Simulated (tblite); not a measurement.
**Geometry relaxation of C$_{3}$H$_{5}$SSe**

- system: C$_{3}$H$_{5}$SSe, multiplicity 2
- method: GFN2-xTB geometry optimisation, gas phase (tblite 0.8.0)

It belongs to a series of runs on one base structure; here: H removed from sp3 C.

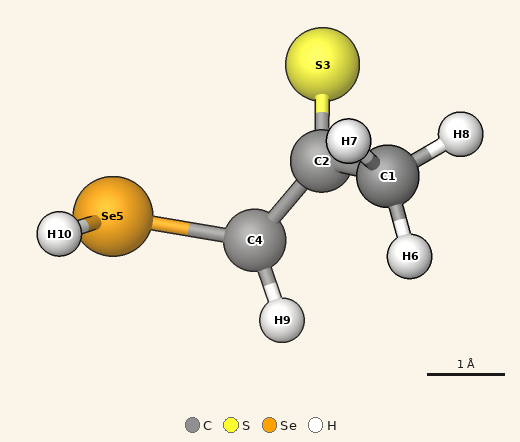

The structure as given in the input (ball-and-stick view, seen at a tilt; atoms are numbered from 1 in the order of the input). Bond lengths as drawn: C–C 1.47 to 1.49 Å, C–H 1.10 to 1.13 Å, C–S 1.42 Å, C–Se 1.88 Å and H–Se 1.52 Å.

**The input**
```
{"job": {"kind": "relax", "xc": "GFN2-xTB", "basis": "xTB"}, "charge": 0, "multiplicity": 2}
C     -1.341400    -0.342900    -0.431100
C     -0.291000     0.628700    -0.024500
S     -0.298200     1.917800    -0.609400
C      0.766000     0.327700     0.951600
Se     2.542700     0.319500     0.329300
H     -1.551700    -1.091500     0.344000
H     -1.041800    -0.768900    -1.409100
H     -2.282400     0.264100    -0.539500
H      0.502200    -0.334500     1.798700
H      3.004400    -0.915400    -0.432500
```

The first line tells a small driver script what to run in tblite; the rest is the geometry in Å.

Machine: 1 CPU thread, shared host.

Run as:
```bash
OMP_NUM_THREADS=1 python <driver script> task.json out
```

**What the program printed**
```
step      E/eV     max force
  0    -414.02277   17.231
  1    -415.46791    4.269
  2    -415.72660    2.670
  3    -415.97789    1.392
  4    -416.04858    0.995
  5    -416.22176    0.978
  6    -416.26167    0.794
  7    -416.31853    0.750
  8    -416.34277    0.537
  9    -416.37795    0.563
 10    -416.39923    0.551
 11    -416.42808    0.728
 12    -416.45805    0.675
 13    -416.50143    0.807
 14    -416.55115    0.857
 15    -416.60689    0.911
 16    -416.66282    1.072
 17    -416.71858    0.925
 18    -416.76964    0.662
 19    -416.80895    0.550
 20    -416.83804    0.614
 21    -416.86255    0.547
 22    -416.89854    0.516
 23    -416.94977    0.572
 24    -416.97943    0.603
 25    -417.02977    0.599
 26    -417.05892    0.631
 27    -417.09108    0.722
 28    -417.11830    0.579
 29    -417.14071    0.396
 30    -417.17264    0.476
 31    -417.19265    0.462
 32    -417.22154    0.440
 33    -417.23708    0.440
 34    -417.24256    0.500
 35    -417.25627    0.257
 36    -417.26623    0.218
 37    -417.27891    0.238
 38    -417.28906    0.277
 39    -417.29793    0.349
 40    -417.30483    0.293
 41    -417.31338    0.137
 42    -417.31583    0.107
 43    -417.31748    0.120
 44    -417.31824    0.110
 45    -417.31893    0.104
 46    -417.31991    0.089
 47    -417.32153    0.111
 48    -417.32344    0.093
 49    -417.32481    0.082
 50    -417.32556    0.082
 51    -417.32622    0.075
 52    -417.32685    0.057
 53    -417.32728    0.034
 54    -417.32749    0.042
 55    -417.32760    0.037
 56    -417.32768    0.023
 57    -417.32775    0.013
 58    -417.32778    0.012
 59    -417.32779    0.010
 60    -417.32780    0.010
 61    -417.32781    0.008
```

**Trajectory as extended XYZ (Å, eV, eV/Å), 21 of the 62 frames kept, from step=0 to step=61**
```
10
Properties=species:S:1:pos:R:3:forces:R:3 step=0 energy=-414.02277
C    -1.3414   -0.3429   -0.4311   -1.3970  -0.3090   0.5130
C    -0.2910    0.6287   -0.0245    0.9980 -14.0460   6.6920
S    -0.2982    1.9178   -0.6094    0.2740  15.7820  -6.9100
C     0.7660    0.3277    0.9516   -0.6380  -1.7250  -0.4540
Se    2.5427    0.3195    0.3293    0.6470   0.5840   0.4990
H    -1.5517   -1.0915    0.3440    0.2440  -0.1620  -0.4970
H    -1.0418   -0.7689   -1.4091   -0.3630  -0.0070   0.7020
H    -2.2824    0.2641   -0.5395    0.6690  -0.7450  -0.2780
H     0.5022   -0.3345    1.7987    0.3370   0.5580  -0.3860
H     3.0044   -0.9154   -0.4325   -0.7710   0.0710   0.1200
10
Properties=species:S:1:pos:R:3:forces:R:3 step=3 energy=-415.97789
C    -1.3847   -0.3540   -0.4013    0.6690   0.4920   0.1650
C    -0.2559    0.5780   -0.0102   -0.1890  -1.2360   0.5650
S    -0.2702    2.0721   -0.6801    0.3860   0.9970  -0.5240
C     0.7424    0.2367    0.9181    0.2700  -0.3530  -1.3190
Se    2.5959    0.3629    0.3649    0.1450   0.1660   0.4840
H    -1.5587   -1.1296    0.3303    0.0170  -0.2100   0.0080
H    -1.0653   -0.7687   -1.3690   -0.2500  -0.1110   0.3510
H    -2.2686    0.2430   -0.5551   -0.3920  -0.0240  -0.0980
H     0.5268   -0.3338    1.8020    0.0550  -0.1730   0.0930
H     2.9471   -0.9020   -0.4222   -0.7110   0.4520   0.2730
10
Properties=species:S:1:pos:R:3:forces:R:3 step=6 energy=-416.26167
C    -1.3791   -0.3263   -0.3642   -0.5080  -0.2100  -0.1270
C    -0.2499    0.5738   -0.0198    0.1700   0.0710  -0.0910
S    -0.2058    2.1188   -0.7151    0.2640  -0.5320   0.0790
C     0.7688    0.1274    0.8019    0.2620  -0.0750   0.3550
Se    2.6427    0.4042    0.4407   -0.1760  -0.1350   0.2090
H    -1.5596   -1.1619    0.3207    0.1150   0.4150   0.1160
H    -1.1007   -0.7816   -1.3155    0.0620  -0.0700  -0.1290
H    -2.2947    0.2265   -0.5677   -0.0430   0.0070   0.2330
H     0.5556   -0.3416    1.7807    0.1080   0.0480  -0.7850
H     2.8316   -0.8347   -0.3842   -0.2540   0.4810   0.1400
10
Properties=species:S:1:pos:R:3:forces:R:3 step=9 energy=-416.37795
C    -1.4044   -0.3256   -0.3668    0.2770   0.0490  -0.0110
C    -0.2317    0.5531   -0.0367   -0.1350  -0.2790  -0.2600
S    -0.1342    2.0739   -0.7276    0.1680   0.0850  -0.2130
C     0.8009    0.0917    0.7557   -0.2410   0.2490  -0.0230
Se    2.6470    0.4152    0.5145    0.1300   0.2210   0.2240
H    -1.5495   -1.1279    0.3472   -0.0560   0.0540   0.2360
H    -1.1151   -0.7979   -1.3092   -0.1570  -0.0190  -0.0720
H    -2.3234    0.2269   -0.5397    0.0550   0.0680   0.1260
H     0.5743   -0.3657    1.6964   -0.1630  -0.4670   0.2680
H     2.7448   -0.7389   -0.3563    0.1210   0.0390  -0.2740
10
Properties=species:S:1:pos:R:3:forces:R:3 step=12 energy=-416.45805
C    -1.4040   -0.3326   -0.3767   -0.2210  -0.0870   0.1690
C    -0.2189    0.5093   -0.0888    0.4050   0.2150   0.1850
S    -0.0567    2.0299   -0.7685    0.0260   0.4120  -0.5340
C     0.7843    0.1144    0.7566   -0.0450  -0.3890   0.5120
Se    2.6539    0.4442    0.5963   -0.2020  -0.0870  -0.0820
H    -1.5471   -1.0776    0.4066    0.0210  -0.0780  -0.1690
H    -1.1488   -0.8155   -1.3279   -0.3690  -0.1010   0.1800
H    -2.3284    0.2408   -0.4912    0.2790  -0.0160  -0.0780
H     0.5597   -0.4568    1.6523   -0.1200  -0.1600  -0.1280
H     2.7149   -0.6514   -0.3812    0.2240   0.2910  -0.0550
10
Properties=species:S:1:pos:R:3:forces:R:3 step=15 energy=-416.60689
C    -1.3994   -0.3356   -0.3592    0.2270   0.3000   0.0230
C    -0.1480    0.4793   -0.1427   -0.0570   0.4070   0.5030
S     0.0735    2.0137   -0.9239   -0.0730  -0.9080   0.0020
C     0.7430    0.0853    0.8079    0.2330  -0.1210  -0.1760
Se    2.6354    0.4846    0.7156   -0.5290  -0.3350  -0.2690
H    -1.5430   -1.0272    0.4731    0.1370  -0.1050  -0.2840
H    -1.2722   -0.8602   -1.3145   -0.0960  -0.0530   0.3300
H    -2.2970    0.2674   -0.4325    0.0040   0.2740  -0.0950
H     0.5127   -0.6406    1.5843   -0.0960   0.0640  -0.2440
H     2.7040   -0.4620   -0.4306    0.2510   0.4770   0.2090
10
Properties=species:S:1:pos:R:3:forces:R:3 step=18 energy=-416.76964
C    -1.3876   -0.3018   -0.3372   -0.1440   0.0410   0.1000
C    -0.1085    0.4787   -0.1310   -0.5420  -0.3310  -0.1880
S     0.1945    1.8871   -1.0616    0.0280  -0.4330   0.1130
C     0.7475    0.0235    0.8153   -0.3120  -0.1380  -0.1750
Se    2.5670    0.4850    0.8129    0.3050   0.0600   0.1600
H    -1.5178   -0.9889    0.4963   -0.0320  -0.0450   0.0140
H    -1.3844   -0.9030   -1.2544    0.3200   0.2790   0.1060
H    -2.2725    0.3269   -0.3892    0.0880   0.2500  -0.0180
H     0.4664   -0.7890    1.4719   -0.0240   0.0970   0.1310
H     2.7043   -0.2138   -0.4455    0.3130   0.2200  -0.2430
10
Properties=species:S:1:pos:R:3:forces:R:3 step=21 energy=-416.86255
C    -1.4138   -0.2747   -0.3092   -0.4230  -0.2240   0.0960
C    -0.1208    0.4243   -0.1469    0.4250  -0.1110  -0.2570
S     0.3343    1.6837   -1.1879   -0.0050   0.1720  -0.0840
C     0.7174   -0.0491    0.8034    0.1440  -0.3680   0.0640
Se    2.5262    0.4819    0.9322   -0.0220  -0.2860  -0.4610
H    -1.5014   -0.9405    0.5386   -0.4570  -0.1430   0.2220
H    -1.4506   -0.9081   -1.1941    0.1170   0.2480  -0.2120
H    -2.2437    0.4242   -0.3362   -0.0750   0.0100  -0.0560
H     0.4186   -0.9307    1.3614    0.1260   0.2980   0.3590
H     2.7428    0.0937   -0.4836    0.1710   0.4030   0.3280
10
Properties=species:S:1:pos:R:3:forces:R:3 step=24 energy=-416.97943
C    -1.4641   -0.2832   -0.2797    0.5320   0.1780  -0.2220
C    -0.1226    0.3721   -0.1645    0.1130   0.0490   0.1060
S     0.3440    1.6334   -1.2202   -0.1460  -0.2200   0.1230
C     0.7166   -0.1057    0.7847    0.4620   0.0680  -0.2130
Se    2.5263    0.4390    0.9067   -0.0700  -0.2210   0.1370
H    -1.5706   -0.9670    0.5612   -0.4240   0.1480  -0.1270
H    -1.4208   -0.8540   -1.2035   -0.3660  -0.1000  -0.1130
H    -2.2428    0.4718   -0.3447   -0.1150  -0.2130   0.0870
H     0.4124   -0.9124    1.4309    0.0390   0.0890   0.2980
H     2.8306    0.2107   -0.4935   -0.0250   0.2230  -0.0760
10
Properties=species:S:1:pos:R:3:forces:R:3 step=27 energy=-417.09108
C    -1.4690   -0.2597   -0.2632   -0.2530  -0.1670  -0.0470
C    -0.0890    0.3106   -0.1760   -0.0180  -0.0970  -0.1380
S     0.4067    1.4942   -1.2922   -0.1780  -0.0750   0.0600
C     0.7906   -0.2323    0.7115   -0.3420   0.1300   0.3630
Se    2.5253    0.3612    0.9585    0.5830  -0.1990  -0.3760
H    -1.6958   -0.9460    0.5689    0.1610   0.3440  -0.3030
H    -1.4905   -0.8269   -1.1945   -0.2540  -0.0670  -0.0170
H    -2.2541    0.5056   -0.3200    0.3760  -0.1100   0.0290
H     0.4189   -0.9186    1.4697    0.1750   0.0990  -0.0500
H     2.8659    0.5164   -0.4853   -0.2510   0.1430   0.4800
10
Properties=species:S:1:pos:R:3:forces:R:3 step=30 energy=-417.17264
C    -1.4729   -0.2717   -0.2875    0.1040   0.0370  -0.0160
C    -0.0750    0.2641   -0.1942   -0.0130  -0.0180  -0.0110
S     0.4069    1.4435   -1.3156   -0.0160  -0.0170  -0.0520
C     0.7893   -0.2235    0.7424    0.0580   0.1190   0.0140
Se    2.5794    0.3004    0.9559   -0.0700  -0.2090  -0.2780
H    -1.7285   -0.8927    0.5563    0.1440  -0.4060   0.2030
H    -1.5595   -0.8363   -1.2131   -0.0880  -0.0750  -0.0080
H    -2.2207    0.5094   -0.2997    0.0390   0.4170  -0.2190
H     0.4348   -0.9252    1.4897    0.1150   0.0940   0.0210
H     2.8550    0.6365   -0.4567   -0.2730   0.0580   0.3460
10
Properties=species:S:1:pos:R:3:forces:R:3 step=34 energy=-417.24256
C    -1.4930   -0.2675   -0.2880    0.0830  -0.0700   0.0540
C    -0.0613    0.1963   -0.2108    0.0620   0.0390  -0.2170
S     0.4249    1.3304   -1.3822    0.0850  -0.0480  -0.0100
C     0.8203   -0.2530    0.7342   -0.0750   0.0350  -0.0110
Se    2.6370    0.1509    0.9225   -0.2220   0.1610  -0.4180
H    -1.7570   -0.9132    0.5510    0.0230   0.1930   0.0270
H    -1.6721   -0.8471   -1.2036    0.2190   0.2280   0.1290
H    -2.1524    0.6080   -0.3273    0.1390  -0.2530   0.0960
H     0.4853   -0.9063    1.5272   -0.0810  -0.1130   0.0310
H     2.7772    0.9061   -0.3455   -0.2330  -0.1710   0.3180
10
Properties=species:S:1:pos:R:3:forces:R:3 step=37 energy=-417.27891
C    -1.4711   -0.2678   -0.2803    0.0660   0.0400  -0.0090
C    -0.0483    0.2174   -0.2397    0.0240  -0.0840   0.0360
S     0.4721    1.3437   -1.3942   -0.0410  -0.0260  -0.0540
C     0.8100   -0.2411    0.7243   -0.1090  -0.1990   0.0720
Se    2.5968    0.1919    0.9466    0.0350  -0.0150  -0.1110
H    -1.7054   -0.8966    0.5783    0.0370   0.1160   0.0030
H    -1.6587   -0.8548   -1.1815    0.1450   0.0850  -0.0200
H    -2.1492    0.5873   -0.3096    0.0700  -0.0730   0.0510
H     0.4747   -0.9561    1.4658   -0.1170   0.0470   0.0340
H     2.6881    0.8807   -0.3323   -0.1080   0.1090  -0.0030
10
Properties=species:S:1:pos:R:3:forces:R:3 step=40 energy=-417.30483
C    -1.4539   -0.2626   -0.2726   -0.0110   0.0560  -0.0440
C    -0.0250    0.1819   -0.2741    0.0610   0.0330   0.1480
S     0.5231    1.2760   -1.4465   -0.0730  -0.0780   0.0180
C     0.8104   -0.2780    0.7101    0.0800  -0.1320   0.0370
Se    2.5894    0.1545    0.9293    0.1330   0.1690  -0.1990
H    -1.6882   -0.8650    0.6021    0.0470   0.0190   0.0080
H    -1.6766   -0.8434   -1.1627    0.0620  -0.0710  -0.1380
H    -2.1066    0.6055   -0.2925   -0.0480   0.1050   0.0230
H     0.4691   -0.9894    1.4474   -0.1710  -0.0340   0.0560
H     2.5672    1.0252   -0.2631   -0.0790  -0.0670   0.0910
10
Properties=species:S:1:pos:R:3:forces:R:3 step=43 energy=-417.31748
C    -1.4495   -0.2565   -0.2748   -0.0040   0.0030   0.0110
C    -0.0162    0.1711   -0.2646   -0.0040   0.0190   0.0260
S     0.5197    1.2485   -1.4559    0.0180  -0.0090   0.0080
C     0.8204   -0.3064    0.7100    0.0440   0.0420   0.0270
Se    2.6045    0.1450    0.8960    0.0230  -0.0250   0.0560
H    -1.6829   -0.8552    0.6029   -0.0310  -0.0210  -0.0270
H    -1.6629   -0.8376   -1.1718    0.0270   0.0150   0.0040
H    -2.0949    0.6200   -0.2896   -0.0050   0.0160  -0.0190
H     0.4500   -0.9879    1.4627   -0.0040  -0.0550   0.0150
H     2.5207    1.0638   -0.2375   -0.0640   0.0140  -0.1000
10
Properties=species:S:1:pos:R:3:forces:R:3 step=46 energy=-417.31991
C    -1.4464   -0.2536   -0.2739    0.0260   0.0160   0.0200
C    -0.0132    0.1799   -0.2603    0.0150  -0.0400   0.0260
S     0.5300    1.2493   -1.4539    0.0060   0.0130   0.0190
C     0.8250   -0.3048    0.7129   -0.0660  -0.0250   0.0550
Se    2.6043    0.1576    0.9073   -0.0280  -0.0190  -0.0050
H    -1.6759   -0.8545    0.6032   -0.0390  -0.0140  -0.0170
H    -1.6546   -0.8398   -1.1692    0.0280   0.0390   0.0000
H    -2.0991    0.6189   -0.2883    0.0330  -0.0130  -0.0300
H     0.4454   -1.0040    1.4488    0.0640   0.0310  -0.0060
H     2.4934    1.0557   -0.2492   -0.0390   0.0130  -0.0630
10
Properties=species:S:1:pos:R:3:forces:R:3 step=49 energy=-417.32481
C    -1.4384   -0.2498   -0.2706   -0.0310  -0.0330  -0.0300
C    -0.0084    0.1844   -0.2383   -0.0180   0.0190   0.0290
S     0.5246    1.2592   -1.4319    0.0640   0.0140   0.0370
C     0.8288   -0.3002    0.7363   -0.0340  -0.0340  -0.0070
Se    2.6112    0.1578    0.8985   -0.0490   0.0230  -0.0620
H    -1.6922   -0.8650    0.5899    0.0040   0.0170  -0.0030
H    -1.6174   -0.8227   -1.1792   -0.0220  -0.0340  -0.0340
H    -2.0977    0.6167   -0.3022    0.0450   0.0140   0.0230
H     0.4506   -1.0055    1.4647    0.0500   0.0250   0.0400
H     2.4479    1.0298   -0.2897   -0.0100  -0.0110   0.0080
10
Properties=species:S:1:pos:R:3:forces:R:3 step=52 energy=-417.32685
C    -1.4379   -0.2530   -0.2746   -0.0040   0.0060  -0.0200
C    -0.0091    0.1836   -0.2291   -0.0220  -0.0020  -0.0100
S     0.5251    1.2650   -1.4180    0.0440  -0.0010   0.0360
C     0.8285   -0.3014    0.7441    0.0220   0.0010  -0.0130
Se    2.6138    0.1499    0.8817   -0.0080   0.0120   0.0100
H    -1.7017   -0.8683    0.5826    0.0140   0.0020  -0.0140
H    -1.6093   -0.8194   -1.1896   -0.0230  -0.0260   0.0050
H    -2.0887    0.6189   -0.3072   -0.0130   0.0140   0.0140
H     0.4617   -0.9960    1.4862   -0.0130  -0.0210   0.0290
H     2.4264    1.0254   -0.2986    0.0020   0.0150  -0.0370
10
Properties=species:S:1:pos:R:3:forces:R:3 step=55 energy=-417.32760
C    -1.4379   -0.2527   -0.2771    0.0080   0.0110   0.0020
C    -0.0093    0.1853   -0.2274    0.0140  -0.0310  -0.0140
S     0.5364    1.2669   -1.4109   -0.0060   0.0040   0.0160
C     0.8290   -0.3035    0.7450    0.0000  -0.0060   0.0090
Se    2.6112    0.1565    0.8845   -0.0020   0.0090  -0.0040
H    -1.7008   -0.8674    0.5808    0.0150  -0.0050  -0.0070
H    -1.6099   -0.8227   -1.1904   -0.0140   0.0100   0.0120
H    -2.0893    0.6193   -0.3053   -0.0070   0.0030  -0.0130
H     0.4642   -1.0014    1.4864   -0.0090   0.0060   0.0030
H     2.4152    1.0243   -0.3081    0.0000   0.0000  -0.0040
10
Properties=species:S:1:pos:R:3:forces:R:3 step=58 energy=-417.32778
C    -1.4373   -0.2519   -0.2777   -0.0010  -0.0090   0.0000
C    -0.0076    0.1820   -0.2287   -0.0010   0.0010   0.0020
S     0.5378    1.2683   -1.4077   -0.0050   0.0020   0.0000
C     0.8295   -0.3048    0.7459    0.0030  -0.0050  -0.0020
Se    2.6113    0.1579    0.8839   -0.0020   0.0010   0.0050
H    -1.6991   -0.8679    0.5794    0.0050   0.0010   0.0060
H    -1.6125   -0.8225   -1.1896   -0.0050   0.0050  -0.0070
H    -2.0895    0.6198   -0.3066    0.0120   0.0000  -0.0020
H     0.4638   -1.0012    1.4884   -0.0030   0.0050   0.0000
H     2.4123    1.0249   -0.3098   -0.0020  -0.0020  -0.0020
10
Properties=species:S:1:pos:R:3:forces:R:3 step=61 energy=-417.32781
C    -1.4368   -0.2528   -0.2780    0.0020   0.0010   0.0000
C    -0.0073    0.1816   -0.2290    0.0000   0.0000   0.0000
S     0.5371    1.2696   -1.4069   -0.0020  -0.0010   0.0000
C     0.8298   -0.3052    0.7458    0.0000   0.0000  -0.0040
Se    2.6112    0.1581    0.8839    0.0000  -0.0010   0.0080
H    -1.6977   -0.8681    0.5798   -0.0010  -0.0020   0.0000
H    -1.6137   -0.8220   -1.1904    0.0010  -0.0010  -0.0020
H    -2.0878    0.6197   -0.3070    0.0040   0.0020   0.0050
H     0.4635   -1.0003    1.4891   -0.0030   0.0000   0.0000
H     2.4106    1.0241   -0.3099    0.0000   0.0030  -0.0070
```

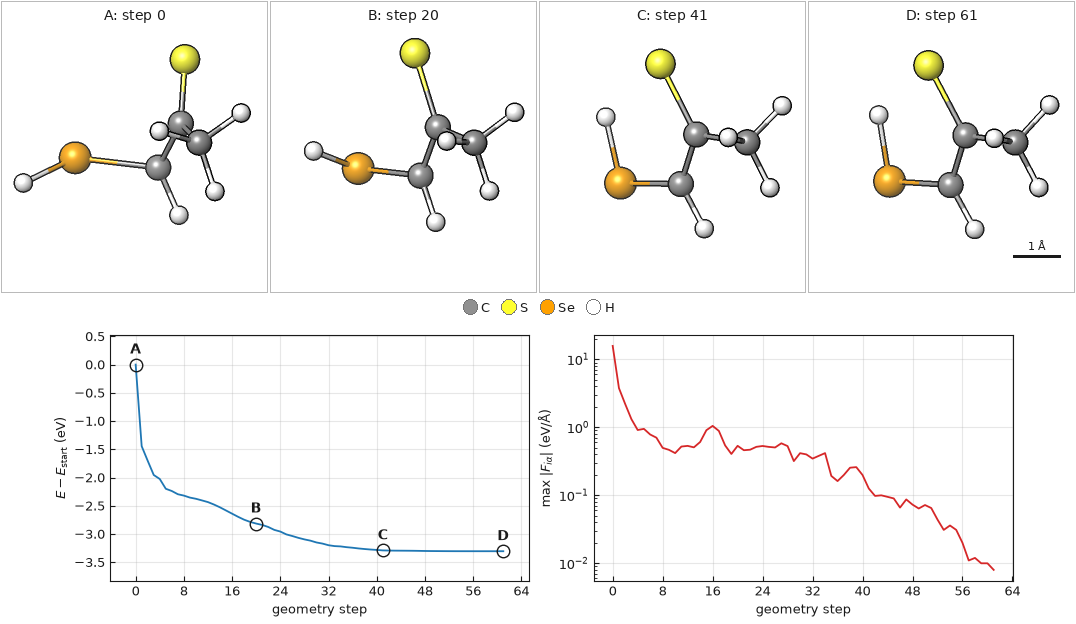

Frames of the relaxation (ball-and-stick view, seen at a tilt) above the curves, on which the letters mark them (steps are counted from 0).

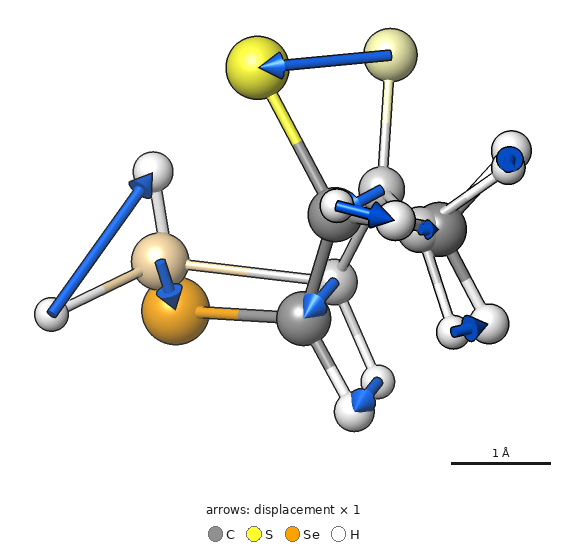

Start (faint) and end (solid) with the displacements as blue arrows, at true length (ball-and-stick view, seen at a tilt). The two geometries are laid on each other by the best rigid fit. The atom that moves furthest after the best rigid fit is H10 (1.94 Å). By element the largest moves are H 1.94 Å, S 1.43 Å, C 0.65 Å, Se 0.59 Å. Distances before and after: C2–S3 1.416 → 1.693 Å, C2–C4 1.470 → 1.374 Å, C4–Se5 1.883 → 1.846 Å, C1–H8 1.125 → 1.089 Å. Among the angles that change: C4–Se5–H10 117.1° → 87.5°, C2–C4–Se5 117.4° → 123.5°, H6–C1–H7 114.4° → 109.0°. The energy falls by 3.305 eV in 61 geometry steps. The largest force component goes from 16 to 0.008 eV/Å. (Atoms are counted from 1 in the order of the input.)

**Summary**

| quantity | value |
| --- | --- |
| outcome | converged |
| total energy | −417.3278 eV |
| peak memory | 0.18 GiB |

Run time: the GFN2-xTB geometry optimisation behind this (10 atoms in its input) took 0.26 s of wall time on one thread of Arm Neoverse V2. The machine was shared with other jobs.
